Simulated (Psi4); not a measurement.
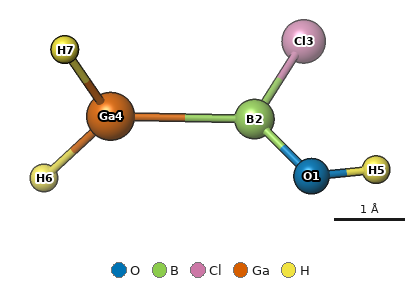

Figure 1. The structure as given in the input (ball-and-stick view, seen at a tilt; atoms are numbered from 1 in the order of the input). Sticks mark near contacts.

GaBH3ClO: single-point calculation

GaBH3ClO, SMILES O[B](Cl)[GaH2], computed with HF/def2-TZVP, RHF (Psi4 1.11).

The geometry comes from this level: PBE0-D4/def2-TZVP.

## The input (bclgah3o.py)
```python
import psi4

psi4.set_memory('1600 MB')
psi4.set_num_threads(1)
psi4.set_output_file('bclgah3o.out', False)

m = psi4.geometry("""
0 1
O     -0.845500    -1.229100     0.927100
B     -0.031900    -0.664900     0.017900
Cl     0.899000    -1.736200    -1.070500
Ga     0.202400     1.406200    -0.190800
H     -0.850900    -2.194300     0.905900
H     -0.691300     2.232500    -1.186100
H      1.318000     2.185900     0.596500
units angstrom
symmetry c1
""")

psi4.set_options({
    'basis': 'def2-TZVP',
    'reference': 'rhf',
    'scf_type': 'df',
    'guess': 'core',
})

result = psi4.energy('scf')
print(f'scf energy: {result:.10f} Eh')
```

Hardware: 1 thread of AMD EPYC (Zen 5), 16 GiB of memory available, shared host.

Launch command:
```bash
python bclgah3o.py
```

## Log
```
Psi4 1.11 release

   => Loading Basis Set <=

    Name: DEF2-TZVP
    Role: ORBITAL
    Keyword: BASIS

         ---------------------------------------------------------
                                   SCF
                              RHF Reference
                        1 Threads,   1525 MiB Core
         ---------------------------------------------------------

  ==> Geometry <==

    Molecular point group: c1
    Full point group: C1

    Geometry (in Angstrom), charge = 0, multiplicity = 1:

       Center              X                  Y                   Z               Mass
    ------------   -----------------  -----------------  -----------------  -----------------
         O           -1.079118485277    -1.314763864064     1.190241211634    15.994914619570
         B           -0.265518485277    -0.750563864064     0.281041211634    11.009305360000
         CL           0.665381514723    -1.821863864064    -0.807358788366    34.968852682000
         GA          -0.031218485277     1.320536135936     0.072341211634    68.925573500000
         H           -1.084518485277    -2.279963864064     1.169041211634     1.007825032230
         H           -0.924918485277     2.146836135936    -0.922958788366     1.007825032230
         H            1.084381514723     2.100236135936     0.859641211634     1.007825032230

  Running in c1 symmetry.

  Rotational constants: A =      0.20404  B =      0.05747  C =      0.04573 [cm^-1]
  Rotational constants: A =   6116.87609  B =   1723.04181  C =   1370.87887 [MHz]
  Nuclear repulsion =  275.852652829301860

  Charge       = 0
  Multiplicity = 1
  Electrons    = 64
  Nalpha       = 32
  Nbeta        = 32

  ==> Algorithm <==

  SCF Algorithm Type is DF.
  DIIS enabled.
  MOM disabled.
  Fractional occupation disabled.
  Guess Type is CORE.
  Energy threshold   = 1.00e-06
  Density threshold  = 1.00e-06
  Integral threshold = 1.00e-12

  ==> Primary Basis <==

  Basis Set: DEF2-TZVP
    Blend: DEF2-TZVP
    Number of shells: 63
    Number of basis functions: 165
    Number of Cartesian functions: 187
    Spherical Harmonics?: true
    Max angular momentum: 3

   => Loading Basis Set <=

    Name: (DEF2-TZVP AUX)
    Role: JKFIT
    Keyword: DF_BASIS_SCF

  ==> Integral Setup <==

  DFHelper Memory: AOs need 0.125 GiB; user supplied 1.118 GiB.
  SCF_SUBTYPE=INCORE selected. In-core MEM_DF algorithm will be used.
  Using in-core AOs.

  ==> MemDFJK: Density-Fitted J/K Matrices <==

    J tasked:                   Yes
    K tasked:                   Yes
    wK tasked:                   No
    Memory [MiB]:              1144
    Algorithm:                 Core
    Schwarz Cutoff:           1E-12
    Mask sparsity (%):       5.0909
    Fitting Condition:        1E-10

   => Auxiliary Basis Set <=

  Basis Set: (DEF2-TZVP AUX)
    Blend: DEF2-UNIVERSAL-JKFIT
    Number of shells: 166
    Number of basis functions: 600
    Number of Cartesian functions: 768
    Spherical Harmonics?: true
    Max angular momentum: 5

  Minimum eigenvalue in the overlap matrix is 5.3446380735E-04.
  Reciprocal condition number of the overlap matrix is 8.5230930940E-05.
    Using symmetric orthogonalization.

  ==> Pre-Iterations <==

  SCF Guess: Core (One-Electron) Hamiltonian.

   -------------------------------------------------------
    Irrep   Nso     Nmo     Nalpha   Nbeta   Ndocc  Nsocc
   -------------------------------------------------------
     A        165     165      32      32      32       0
   -------------------------------------------------------
    Total     165     165      32      32      32       0
   -------------------------------------------------------

  ==> Iterations <==

                           Total Energy        Delta E     RMS |[F,P]|

   @DF-RHF iter   1: -2327.62680440797840   -2.32763e+03   1.12077e-01 ADIIS
   @DF-RHF iter   2: -2081.14290991057942    2.46484e+02   1.29429e-01 ADIIS
   @DF-RHF iter   3: -2459.90160934287996   -3.78759e+02   4.14181e-02 DIIS/ADIIS
   @DF-RHF iter   4: -2445.56559664279894    1.43360e+01   5.26595e-02 DIIS/ADIIS
   @DF-RHF iter   5: -2483.23072062721985   -3.76651e+01   1.18603e-02 DIIS/ADIIS
   @DF-RHF iter   6: -2483.88378359276430   -6.53063e-01   4.25655e-03 DIIS/ADIIS
   @DF-RHF iter   7: -2484.15688425440112   -2.73101e-01   9.50848e-04 DIIS/ADIIS
   @DF-RHF iter   8: -2484.16661976245541   -9.73551e-03   2.89853e-04 DIIS/ADIIS
   @DF-RHF iter   9: -2484.16753715467894   -9.17392e-04   1.36687e-04 DIIS/ADIIS
   @DF-RHF iter  10: -2484.16773918254466   -2.02028e-04   2.75801e-05 DIIS
   @DF-RHF iter  11: -2484.16775967690273   -2.04944e-05   7.38054e-06 DIIS
   @DF-RHF iter  12: -2484.16776150398709   -1.82708e-06   2.38643e-06 DIIS
   @DF-RHF iter  13: -2484.16776174312326   -2.39136e-07   7.22665e-07 DIIS
  Energy and wave function converged.

  ==> Post-Iterations <==

    Orbital Energies [Eh]
    ---------------------

    Doubly Occupied:

       1A   -378.808920     2A   -104.830770     3A    -48.163048
       4A    -42.492237     5A    -42.488788     6A    -42.488565
       7A    -20.599152     8A    -10.561030     9A     -8.027647
      10A     -8.026736    11A     -8.026615    12A     -7.679585
      13A     -6.389652    14A     -4.486322    15A     -4.479047
      16A     -4.478565    17A     -1.398724    18A     -1.198191
      19A     -1.193627    20A     -1.193195    21A     -1.186353
      22A     -1.185906    23A     -1.107148    24A     -0.784005
      25A     -0.657410    26A     -0.615229    27A     -0.575284
      28A     -0.550994    29A     -0.476848    30A     -0.474983
      31A     -0.423340    32A     -0.383854

    Virtual:

      33A      0.040079    34A      0.099095    35A      0.128616
      36A      0.148668    37A      0.168185    38A      0.180453
      39A      0.211336    40A      0.226974    41A      0.238404
      42A      0.242256    43A      0.277018    44A      0.282982
      45A      0.326673    46A      0.333798    47A      0.361682
      48A      0.395286    49A      0.398549    50A      0.443526
      51A      0.445817    52A      0.454731    53A      0.505974
      54A      0.506872    55A      0.527852    56A      0.564235
      57A      0.582228    58A      0.589351    59A      0.611073
      60A      0.614032    61A      0.657314    62A      0.677468
      63A      0.706194    64A      0.717446    65A      0.745439
      66A      0.774813    67A      0.822169    68A      0.828280
      69A      0.893556    70A      0.909724    71A      0.958371
      72A      0.976171    73A      0.989960    74A      1.055671
      75A      1.069930    76A      1.097972    77A      1.122208
      78A      1.125398    79A      1.168235    80A      1.181610
      81A      1.196644    82A      1.244159    83A      1.245210
      84A      1.256035    85A      1.327018    86A      1.331828
      87A      1.376857    88A      1.413755    89A      1.525676
      90A      1.626582    91A      1.647786    92A      1.848244
      93A      1.857610    94A      1.960785    95A      1.970965
      96A      1.996480    97A      2.037923    98A      2.058545
      99A      2.072139   100A      2.092823   101A      2.107040
     102A      2.127460   103A      2.132321   104A      2.167634
     105A      2.174804   106A      2.184522   107A      2.213921
     108A      2.244789   109A      2.258309   110A      2.291056
     111A      2.383254   112A      2.400198   113A      2.420887
     114A      2.498223   115A      2.514693   116A      2.525960
     117A      2.557469   118A      2.571492   119A      2.601135
     120A      2.606565   121A      2.615328   122A      2.643020
     123A      2.665065   124A      2.671461   125A      2.677869
     126A      2.742447   127A      2.757178   128A      2.763365
     129A      2.812067   130A      2.814312   131A      2.886331
     132A      2.966434   133A      3.042250   134A      3.098146
     135A      3.168160   136A      3.207098   137A      3.217354
     138A      3.347248   139A      3.360470   140A      3.545399
     141A      3.728690   142A      3.879055   143A      4.042095
     144A      4.052746   145A      4.364886   146A      4.563094
     147A      5.630743   148A      5.647748   149A      5.875809
     150A      5.899464   151A      5.989016   152A      6.079494
     153A      6.258287   154A      6.741760   155A      6.915301
     156A      7.144463   157A      7.186498   158A      7.373590
     159A      7.616187   160A     11.525049   161A     11.615910
     162A     12.044634   163A     15.363823   164A     25.883471
     165A     45.068634

    Final Occupation by Irrep:
              A
    DOCC [    32 ]
    NA   [    32 ]
    NB   [    32 ]

  @DF-RHF Final Energy: -2484.16776174312326

   => Energetics <=

    Nuclear Repulsion Energy =            275.8526528293018600
    One-Electron Energy =               -4009.1764103550826803
    Two-Electron Energy =                1249.1559957826577829
    Total Energy =                      -2484.1677617431232648

Computation Completed

Properties will be evaluated at   0.000000,   0.000000,   0.000000 [a0]

Properties computed using the SCF density matrix

 Multipole Moments:

 ------------------------------------------------------------------------------------
     Multipole            Electronic (a.u.)      Nuclear  (a.u.)        Total (a.u.)
 ------------------------------------------------------------------------------------

 L = 1.  Multiply by 2.5417464519 to convert [e a0] to [Debye]
 Dipole X            :          0.8085769           -1.0240106           -0.2154336
 Dipole Y            :          3.9718961           -4.4198564           -0.4479603
 Dipole Z            :         -0.8076638            1.0399872            0.2323234
 Magnitude           :                                                    0.5486841

 ------------------------------------------------------------------------------------

	total time  =          2 seconds =       0.03 minutes
```

## Standard output
```
scf energy: -2484.1677617431 Eh
```

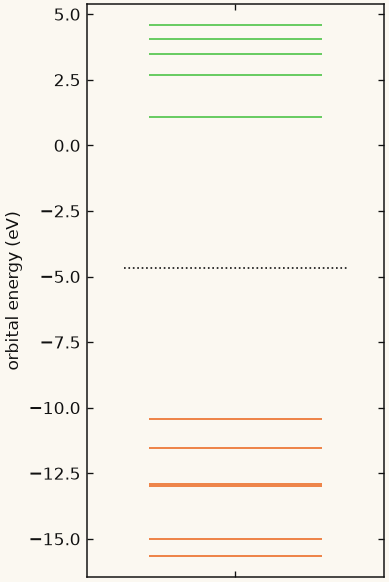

Figure 2. Orbital energies near the frontier; the dotted line parts filled from empty levels, and levels within 0.02 eV of each other stand side by side. Highest filled −10.45 eV, lowest empty 1.09 eV, 11.54 eV apart.

## Summary

| quantity | value |
| --- | --- |
| outcome | converged |
| total energy | −2484.167762 hartree |
| basis functions | 165 |
| HOMO | −10.45 eV |
| LUMO | 1.09 eV |
| dipole moment | 1.39 D |
| wall time | 2.4 s |
| peak memory | 0.35 GiB |
